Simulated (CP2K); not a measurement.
# Near-edge X-ray absorption of 2-methylthiophene by TDDFT

Where do the core excitations of 2-methylthiophene lie (S L₂,₃ edge), and which settings decide that?

Main program and level: CP2K 2026.2; linear-response TDDFT with core-valence separation, all-electron GAPW.

**1. Set-up**

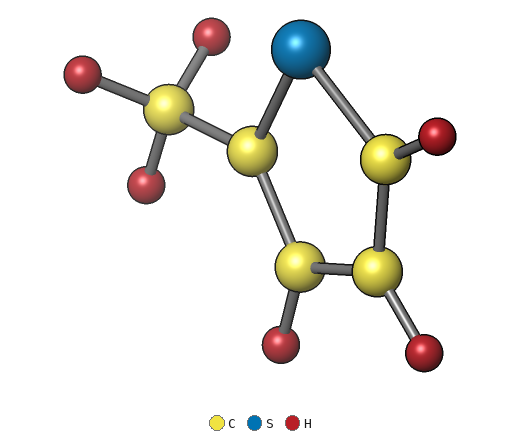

The cell as given, from a free direction (carbon yellow, sulfur blue, hydrogen red).

Bond lengths: C1–C2 1.490 Å, C2–C3 1.380 Å, C3–C4 1.425 Å, C4–C5 1.377 Å, C2–S6 1.712 Å, C5–S6 1.710 Å, C1–H7 1.095 Å, C1–H8 1.095 Å, C1–H9 1.095 Å, C3–H10 1.083 Å, C4–H11 1.083 Å, C5–H12 1.081 Å. Angles: C1–C2–C3 128.5°, C1–C2–S6 119.8°, C3–C2–S6 111.6°, C2–C1–H7 110.8°, C2–C1–H8 110.8°, C2–C1–H9 110.9°, H7–C1–H8 108.7°, H7–C1–H9 107.8°, H8–C1–H9 107.8°, C2–C3–C4 112.3°, C2–C3–H10 123.5°, C4–C3–H10 124.3°, C3–C4–C5 112.0°, C3–C4–H11 124.6°.

**2. Geometry**

The start structure is a rough guess, built from the bonding pattern.

run.inp

```
&GLOBAL
  PROJECT mol
  RUN_TYPE GEO_OPT
  PRINT_LEVEL LOW
  PREFERRED_DIAG_LIBRARY SCALAPACK
&END GLOBAL
&MOTION
  &GEO_OPT
    OPTIMIZER BFGS
    MAX_ITER 60
    MAX_FORCE 6.0E-4
    MAX_DR 6.0E-3
    RMS_DR 3.0E-3
  &END GEO_OPT
&END MOTION
&FORCE_EVAL
  &DFT
    BASIS_SET_FILE_NAME BASIS_MOLOPT_UZH
    POTENTIAL_FILE_NAME POTENTIAL_UZH
    CHARGE 0
    &MGRID
      CUTOFF 320
      REL_CUTOFF 40
    &END MGRID
    &SCF
      EPS_SCF 1.0E-6
      MAX_SCF 60
    &END SCF
    &XC
      &XC_FUNCTIONAL PBE
      &END XC_FUNCTIONAL
    &END XC
  &END DFT
  &SUBSYS
    &CELL
      ABC 13 13 13
      PERIODIC XYZ
    &END CELL
    &TOPOLOGY
      &CENTER_COORDINATES
      &END CENTER_COORDINATES
    &END TOPOLOGY
    &COORD
      C    -1.989200    0.204400    0.017700
      C    -0.500000    0.162000    0.026100
      C     0.330400   -0.921600   -0.176500
      C     1.708600   -0.569300   -0.092200
      C     1.882500    0.770700    0.171700
      S     0.391500    1.595000    0.316200
      H    -2.373800    0.541800    0.985800
      H    -2.354300    0.883200   -0.760000
      H    -2.407500   -0.788000   -0.181000
      H    -0.032000   -1.922900   -0.376300
      H     2.530200   -1.263500   -0.218800
      H     2.813500    1.308200    0.287200
    &END COORD
    &KIND C
      BASIS_SET TZV2P-MOLOPT-PBE-GTH-q4
      POTENTIAL GTH-PBE-q4
    &END KIND
    &KIND S
      BASIS_SET TZV2P-MOLOPT-PBE-GTH-q6
      POTENTIAL GTH-PBE-q6
    &END KIND
    &KIND H
      BASIS_SET TZV2P-MOLOPT-PBE-GTH-q1
      POTENTIAL GTH-PBE-q1
    &END KIND
  &END SUBSYS
&END FORCE_EVAL
```

Command:

```console
> OMP_NUM_THREADS=2 cp2k.psmp -i run.inp -o run.out
```

Numbers of over 12 decimals in the logs are rounded to 6 here.

Output:

```text
 [... set-up and first SCF ...]
    17 DIIS/Diag.  0.58E-06    1.2     0.00000068       -42.2025283071 -1.44E-12
  *** SCF run converged in    17 steps ***
  Electronic density on regular grids:        -31.9999999999        0.0000000001
  Core density on regular grids:               31.9999999973       -0.0000000027
  Total charge density on r-space grids:       -0.0000000027
  Total charge density g-space grids:          -0.0000000027
  Overlap energy of the core charge distribution:               2.83817e-06
[...]
Total charge density on r-space grids:       -0.0000000026
  Total charge density g-space grids:          -0.0000000026
  Overlap energy of the core charge distribution:               2.61821e-06
  Self energy of the core charge distribution:                -99.269338
  Core Hamiltonian energy:                                     29.174865
  Hartree energy:                                              40.973837
  Exchange-correlation energy:                                -13.082803
  Total energy:                                               -42.203436
 ENERGY| Total FORCE_EVAL ( QS ) energy [hartree]            -42.203436
```

Run time: 2.8 min. Hardware: 2 threads of Arm Neoverse V2, shared host; peak memory 1.2 GiB.

The optimisation converged. Bond lengths (Å): C1–C2 1.498, C2–C3 1.379, C2–S6 1.733, C3–C4 1.425, C4–C5 1.375, C5–S6 1.721, C–H 1.085 to 1.100.

**3. S L₂,₃ edge, PBEh(45%), aug-cc-pVDZ**

One atom of each bonding pattern is excited: S6 (bonded to 2 C).

run.inp

```
&GLOBAL
  PROJECT mol
  RUN_TYPE ENERGY
  PRINT_LEVEL LOW
  PREFERRED_DIAG_LIBRARY SCALAPACK
&END GLOBAL
&FORCE_EVAL
  &DFT
    BASIS_SET_FILE_NAME EMSL_BASIS_SETS
    POTENTIAL_FILE_NAME POTENTIAL
    AUTO_BASIS RI_XAS MEDIUM
    CHARGE 0
    &MGRID
      CUTOFF 300
      REL_CUTOFF 50
      NGRIDS 5
    &END MGRID
    &QS
      METHOD GAPW
    &END QS
    &POISSON
      PERIODIC NONE
      PSOLVER WAVELET
    &END POISSON
    &SCF
      SCF_GUESS ATOMIC
      EPS_SCF 1.0E-07
      MAX_SCF 60
    &END SCF
    &RELATIVISTIC
      METHOD ZORA
      ZORA_TYPE MP
      TRANSFORMATION ATOM
    &END RELATIVISTIC
    &XC
      &XC_FUNCTIONAL
        &HYB_GGA_XC_PBEH
          _BETA 0.45
        &END HYB_GGA_XC_PBEH
      &END XC_FUNCTIONAL
      &HF
        FRACTION 0.45
        &MEMORY
          MAX_MEMORY 6000
        &END MEMORY
      &END HF
    &END XC
    &XAS_TDP
      &DONOR_STATES
        DEFINE_EXCITED BY_INDEX
        ATOM_LIST 6
        STATE_TYPES 2p
        N_SEARCH 10
        LOCALIZE
      &END DONOR_STATES
      TAMM_DANCOFF T
      N_EXCITED 16
      EXCITATIONS RCS_SINGLET
      EXCITATIONS RCS_TRIPLET
      SOC
      GRID S 150 200
      &KERNEL
        RI_REGION 3
        &XC_FUNCTIONAL
          &HYB_GGA_XC_PBEH
            _BETA 0.45
          &END HYB_GGA_XC_PBEH
        &END XC_FUNCTIONAL
        &EXACT_EXCHANGE
          FRACTION 0.45
        &END EXACT_EXCHANGE
      &END KERNEL
    &END XAS_TDP
    &LOCALIZE
    &END LOCALIZE
  &END DFT
  &SUBSYS
    &CELL
      ABC 14 14 14
      PERIODIC NONE
    &END CELL
    &TOPOLOGY
      &CENTER_COORDINATES
      &END CENTER_COORDINATES
    &END TOPOLOGY
    &COORD
      C    -2.005800    0.200098    0.014956
      C    -0.507679    0.177105    0.026890
      C     0.331128   -0.898666   -0.172248
      C     1.714260   -0.565529   -0.089240
      C     1.918208    0.767884    0.175222
      S     0.423295    1.608692    0.319657
      H    -2.421871    0.530116    0.977994
      H    -2.402630    0.870725   -0.761154
      H    -2.387634   -0.808979   -0.187048
      H    -0.042778   -1.901585   -0.373746
      H     2.524273   -1.280194   -0.220215
      H     2.857229    1.300334    0.288933
    &END COORD
    &KIND C
      BASIS_SET aug-cc-pVDZ
      POTENTIAL ALL
    &END KIND
    &KIND S
      BASIS_SET aug-cc-pVDZ
      POTENTIAL ALL
    &END KIND
    &KIND H
      BASIS_SET aug-cc-pVDZ
      POTENTIAL ALL
    &END KIND
  &END SUBSYS
&END FORCE_EVAL
```

Output:

```text
[banner, memory and clock lines left out]
 [... set-up lines ...]
 [... banner ...]
 TOTAL NUMBERS AND MAXIMUM NUMBERS
  Total number of            - Atomic kinds:                                   3
                             - Atoms:                                         12
                             - Shell sets:                                    78
                             - Shells:                                        86
                             - Primitive Cartesian functions:                151
                             - Cartesian basis functions:                    208
                             - Spherical basis functions:                    196
  Maximum angular momentum of the orbital basis functions:                     2
 SCF PARAMETERS         Density guess:                                    ATOMIC
                        max_scf:                                              60
                        max_scf_history:                                       0
                        max_diis:                                              4
                        eps_scf:                                        1.00E-07
                        eps_scf_history:                                0.00E+00
                        eps_diis:                                       1.00E-01
                        eps_eigval:                                     1.00E-05
                        level_shift [a.u.]:                             0.000000
                        Mixing method:                           DIRECT_P_MIXING
                        No outer SCF
 Extrapolation method: initial_guess
 Number of electrons:                                                         52
 Number of occupied orbitals:                                                 26
 Number of molecular orbitals:                                                26
 Number of orbital functions:                                                196
 Number of independent orbital functions:                                    196
 SCF WAVEFUNCTION OPTIMIZATION
  Step     Update method      Time    Convergence         Total energy    Change
     1 P_Mix/Diag. 0.40E+00   16.1     1.71536676      -595.4930643857 -5.95E+02
     2 P_Mix/Diag. 0.40E+00    3.5     1.07336608      -594.5394436445  9.54E-01
     3 P_Mix/Diag. 0.40E+00    3.5     0.67682772      -594.1065737545  4.33E-01
     4 P_Mix/Diag. 0.40E+00    3.5     0.41947174      -593.8992420294  2.07E-01
     5 P_Mix/Diag. 0.40E+00    3.4     0.25670014      -593.7942646350  1.05E-01
     6 P_Mix/Diag. 0.40E+00    3.4     0.15543323      -593.7384736032  5.58E-02
     7 P_Mix/Diag. 0.40E+00    3.4     0.09316790      -593.7076740108  3.08E-02
     8 DIIS/Diag.  0.15E-02    3.4     0.05191585      -593.6901939851  1.75E-02
     9 DIIS/Diag.  0.19E-03    3.4     0.00012817      -593.6654950142  2.47E-02
    10 DIIS/Diag.  0.13E-03    3.4     0.00113465      -593.6654950778 -6.36E-08
    11 DIIS/Diag.  0.11E-03    3.5     0.00056061      -593.6654951909 -1.13E-07
    12 DIIS/Diag.  0.17E-04    3.4     0.00002567      -593.6654952204 -2.95E-08
    13 DIIS/Diag.  0.38E-05    3.5     0.00000555      -593.6654952208 -4.08E-10
    14 DIIS/Diag.  0.16E-05    3.5     0.00000267      -593.6654952209 -5.45E-11
    15 DIIS/Diag.  0.19E-05    3.4     0.00000161      -593.6654952209 -1.02E-12
    16 DIIS/Diag.  0.14E-06    3.4     0.00000037      -593.6654952209 -3.98E-12
    17 DIIS/Diag.  0.16E-06    3.5     0.00000016      -593.6654952209  6.82E-13
    18 DIIS/Diag.  0.31E-07    3.5     0.00000002      -593.6654952209 -2.27E-13
  *** SCF run converged in    18 steps ***
  Electronic density on regular grids:        -35.7341085733       16.2658914267
  Core density on regular grids:               52.0000000000       -0.0000000000
  Hard and soft densities (Lebedev):         -241.2439785803     -224.9780878719
  Total Rho_soft + Rho1_hard - Rho1_soft      -51.9999992817
  Total charge density (r-space):               0.0000007183
  Total Rho_soft + Rho0_soft (g-space):         0.0000008296
  Overlap energy of the core charge distribution:               9.49515e-06
  Self energy of the core charge distribution:               -325.970069
  Core Hamiltonian energy:                                   -263.811664
  Hartree energy:                                             108.541133
  Exchange-correlation energy:                                 -9.638764
  Hartree-Fock Exchange energy:                               -23.875849
  GAPW| Exc from hard and soft atomic rho1:                   -21.215701
  GAPW| local Eh = 1 center integrals:                        -57.694590
  Total energy:                                              -593.665495
  !===========================================================================!
  !                              XAS TDP                                      !
  !    Starting TDDFPT driven X-rays absorption spectroscopy calculations     !
  !===========================================================================!
  # Create and initialize the XAS_TDP environment
 LOCALIZE| The spread relative to a set of orbitals is computed
 LOCALIZE| Orbitals to be localized: Those with index between          1 and       10
 LOCALIZE| Spread defined by the Berry phase operator
 LOCALIZE| Optimal unitary transformation generated by Jacobi algorithm
  XAS_TDP| Reference calculation: Restricted Closed-Shell Kohn-Sham
  XAS_TDP| Tamm-Dancoff Approximation (TDA): On
  XAS_TDP| Transition Dipole Representation: VELOCITY
  XAS_TDP| EPS_PGF_XAS: 1.0E-05 (= EPS_PGF_ORB)
  XAS_TDP| EPS_FILTER: 1.0E-10
  XAS_TDP| Radial Grid(s) Info: Kind,  na,  nr
                                   S, 150, 200
  XAS_TDP| RI Region's Radius:  3.00 Ang
  XAS_TDP| XC Kernel Functional(s) used for the kernel:
 [... set-up lines ...]
  XAS_TDP| Exact Exchange Kernel: Yes
  EXACT_EXCHANGE| Scale: 0.450
  EXACT_EXCHANGE| Potential : Coulomb
  EXACT_EXCHANGE| EPS_SCREENING: 1.0E-08
  XAS_TDP| Overlap matrix occupation:  1.00
  # Localizing core orbitals for better identification
    Spread Functional     sum_in -w_i ln(|z_in|^2)    sum_in w_i(1-|z_in|^2)
                          sum_in w_i(1-|z_in|^2)/n
    Initial Spread (Berry) :                 1.6062682473        1.6027213848
                                             0.1602721385
    Localization by iterative Jacobi rotation
    Localization  for spin   1 converged in   3900 iterations
    Spread Functional     sum_in -w_i ln(|z_in|^2)    sum_in w_i(1-|z_in|^2)
                          sum_in w_i(1-|z_in|^2)/n
    Total Spread (Berry) :                   1.3003290033        1.2983783300
                                             0.1298378330
  # Diagonalize localized MOs wrt the KS matrix in the subspace of each excited
    atom for better donor state identification.
  # Assign the relevant subset of the   10  lowest energy MOs to excited atoms
                    Associated    Associated        Distance to   MO spread (Ang^2)
  Spin  MO index    atom index     atom kind    MO center (Ang)   -w_i ln(|z_ij|^2)
     1         1             6             S          4.865E-06           3.565E-03
     1         7             6             S          1.919E-03           7.643E-02
     1         8             6             S          9.831E-05           6.827E-02
     1         9             6             S          1.824E-03           6.820E-02
     1        10             6             S          3.876E-05           6.809E-02
  # Integrating the xc kernel on the atomic grids ...
      Excited atom, natoms in RI_REGION:
                 6                    7
  # Computing the RI 3-center Coulomb integrals ...
  # Computing the RI 3-center Exchange integrals for batch    1(/   1) of 1 atoms of kind: S
  # Start of calculations for donor state of type 2p for atom   6 of kind S
    The following localized MO(s) have been associated with the donor state(s)
    based on the overlap with the components of a minimal STO basis:
                                             Spin   MO index     overlap(sum)
                                                1          8          1.37597
                                                1          9          1.26117
                                                1         10          1.18337
    The next best overlap for spin 1 is 0.01445 for MO with index    7
    Mulliken population analysis retricted to the associated MO(s) yields:
                                                  Spin  MO index     charge
                                                     1         8      1.004
                                                     1         9      1.002
                                                     1        10      1.000
    Calculations done:
    First singlet XAS excitation energy (eV):                164.808090
    First triplet XAS excitation energy (eV):                164.532268
    First SOC XAS excitation energy (eV):                    164.226318
  !===========================================================================!
  !     End of TDDFPT driven X-rays absorption spectroscopy calculations      !
  !===========================================================================!
 ENERGY| Total FORCE_EVAL ( QS ) energy [hartree]           -593.665495
```

It took 84 s on 2 threads; peak memory 2.3 GiB.

196 basis functions. The leading line of an atom is its first one with 35 % of the strongest within 2.5 eV of its lowest line over the strength cut. The first lines with a strength over 0.0003, states within 0.01 eV together:

| atom | energy (eV) | states | strength, one atom |
| --- | --- | --- | --- |
| S6 (bonded to 2 C) | 164.38 | 1 | 0.0006 |
|  | 164.46 | 1 | 0.0003 |
|  | 164.48 | 1 | 0.0017 |
|  | 164.80 | 1 | 0.0020 |
|  | 165.55 | 3 | 0.0014 |
|  | 165.89 | 1 | 0.0041 |
|  | 166.21 | 1 | 0.0009 |

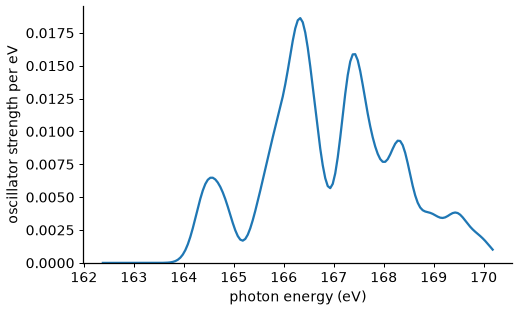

The S L₂,₃ spectrum of all atoms, Gaussian full width 0.5 eV.

**4. GW2X correction, S L₂,₃ edge**

Changed: GW2X switched on. The orbitals of the earlier run with this functional and basis are copied in, so most of the SCF is skipped.

Edit run.inp of step 3 so:

```diff
@@ -25,3 +25,3 @@
     &SCF
-      SCF_GUESS ATOMIC
+      SCF_GUESS RESTART
       EPS_SCF 1.0E-07
@@ -72,2 +72,4 @@
       &END KERNEL
+      &GW2X
+      &END GW2X
     &END XAS_TDP
```

Output:

```text
 [... SCF ...]
 Total energy:                                              -593.665495
 [...]
  # Start of calculations for donor state of type 2p for atom   6 of kind S
    The following localized MO(s) have been associated with the donor state(s)
    based on the overlap with the components of a minimal STO basis:
                                             Spin   MO index     overlap(sum)
                                                1          8          1.37597
                                                1          9          1.26117
                                                1         10          1.18337
    The next best overlap for spin 1 is 0.01445 for MO with index    7
    Mulliken population analysis retricted to the associated MO(s) yields:
                                                  Spin  MO index     charge
                                                     1         8      1.004
                                                     1         9      1.002
                                                     1        10      1.000
    - GW2X correction for donor MO with spin  1 and MO index    8:
                             iteration                convergence (eV)
                                     1                        9.192959
                                     2                        1.142512
                                     3                        0.007797
      Final GW2X shift for this donor MO (eV):   2.881354
    - GW2X correction for donor MO with spin  1 and MO index    9:
                             iteration                convergence (eV)
                                     1                        9.200281
[...]
Final GW2X shift for this donor MO (eV):   2.941716
    - GW2X correction for donor MO with spin  1 and MO index   10:
                             iteration                convergence (eV)
[...]
2                        1.158294
                                     3                        0.008039
      Final GW2X shift for this donor MO (eV):   2.943156
    Calculations done:
    First singlet XAS excitation energy (eV):                167.746745
    First triplet XAS excitation energy (eV):                167.443575
    First SOC XAS excitation energy (eV):                    167.143918
    Ionization potentials for XPS (GW2X + SOC):              172.001630
                                                             170.948817
                                                             170.862693
  !===========================================================================!
  !     End of TDDFPT driven X-rays absorption spectroscopy calculations      !
  !===========================================================================!
 ENERGY| Total FORCE_EVAL ( QS ) energy [hartree]           -591.992624
```

The job ended after 28 s (2 threads; peak memory 2.4 GiB).

The closing ENERGY line (-591.993 Ha) differs from the SCF total energy (-593.665 Ha); it is printed after the GW2X step and isn't used here.

The lowest line over the strength cut lies at 167.30 eV, against 164.38 eV (PBEh(45%), aug-cc-pVDZ).

Core ionisation energies at this level: S6 170.86/170.95/172.00 eV; the 2p½ level lies 1.10 eV above the 2p3/2 pair.

(Part 1 of 2 ends here.)

[Banner, clock and machine lines of the logs are left out without a mark of their own.]

[Logs are printed without paths, hosts, clocks, repeated set-up lines and the standing remarks that a program may print on its own settings, such as how far it seeks lower states.]

[Hosts, paths, dates, database ids (printed as entryN), source tags and the programs' standing remarks are cut or masked in the printed files.]
